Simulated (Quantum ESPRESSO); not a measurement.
# Dipole at the next field: 1T-VO2, 1 layer

**Set-up.** Quantum ESPRESSO 7.5, LDA, GBRV ultrasoft; sawtooth field along the normal with dipole correction, ions clamped, threshold 1e-9 Ry; cell area 7.206 Å².

```tsv
field (V/Å)	dipole (e Å a cell)
0	0.00000
0.1	0.01226
0.2	0.02453
```

**Question.** What is the dipole at 0.3 V/Å, and what electrostatic thickness 4πα/A follows from the rows?

**Fit.** The slope is (0.02453 − (0.00000))/0.2 = 0.1226 e Å²/V, so 4πα/A = 180.95 × 0.1226/7.206 = 3.08 Å. Linear response gives p = 0.00000 + 0.1226 × (0.3) = 0.03679 e Å; a parabola through the three rows gives 0.03681.

What the calculation gave: p = 0.03681 e Å. The line misses by 0.0 % of the induced dipole and the parabola by 0.0 %. The response is linear over this range.

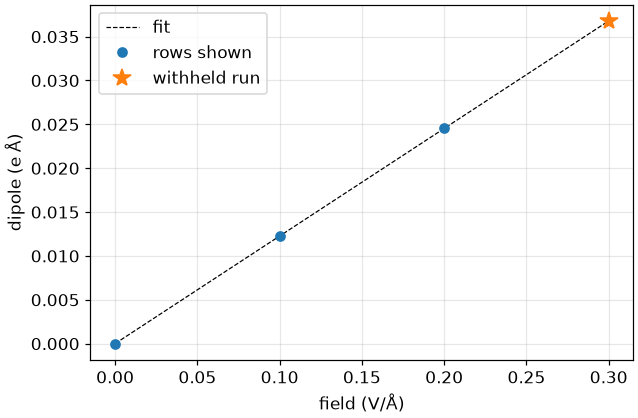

The rows shown, the fit and the withheld run.

Caveats: Electrons alone respond; local and semilocal functionals tend to overscreen.

Measured cost of this study's runs, whether or not they are used above (Quantum ESPRESSO's pw.x, SCF, LDA, spin-polarised, VO2, 3 atoms, k-mesh 12×12×1, cutoff 40 Ry): 4 runs, 39 to 63 s each, on 4 MPI ranks of Arm Neoverse V1, shared host.

[Logs are printed without paths, hosts, clocks, repeated set-up lines and the standing remarks that a program may print on its own settings, such as how far it seeks lower states.]
